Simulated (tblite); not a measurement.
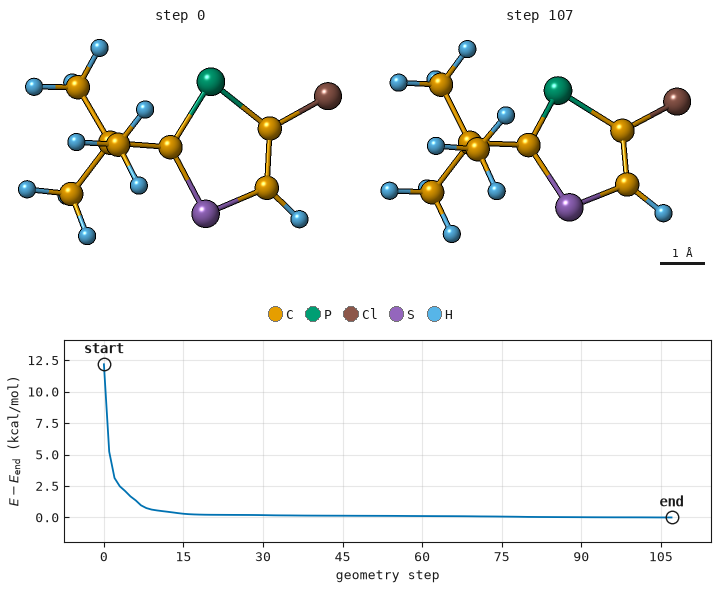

First and last geometry of a relaxation of C7H10ClPS, with the history of the run. A ball-and-stick model, seen at a tilt.

All numbers below come from GFN2-xTB geometry optimisation, gas phase in tblite 0.8.0. 

> Read the history and describe the run.

It converged. After 107 geometry steps the energy has fallen by 12.2 kcal/mol. The largest move after the best rigid fit is that of the P atom, 0.50 Å. Largest moves by element: P 0.50 Å, H 0.42 Å, S 0.40 Å, Cl 0.39 Å, C 0.24 Å. Among the contacts that change: C–P 1.869 → 1.714 Å, C–P 1.828 → 1.780 Å, C–C 1.545 → 1.506 Å, C–C 1.388 → 1.354 Å. Among the angles between lasting bonds that change: C–C–C 113.3° → 109.6°, H–C–H 105.5° → 108.6°, C–C–S 120.8° → 117.7°. Among other motions, torsion angles change about C–C by about 20°.

```
step  E − E(0), kcal/mol
   0                0.00
   1               -6.95
   2               -9.05
   3               -9.71
   4              -10.08
   5              -10.51
   6              -10.83
   7              -11.22
   8              -11.44
   9              -11.56
  10              -11.63
  15              -11.89
  20              -11.97
  25              -11.98
  30              -12.00
  36              -12.03
  41              -12.04
  46              -12.05
  51              -12.06
  56              -12.06
  61              -12.08
  66              -12.08
  71              -12.10
  76              -12.12
  81              -12.15
  87              -12.16
  92              -12.17
  97              -12.18
 102              -12.18
 107              -12.19
```
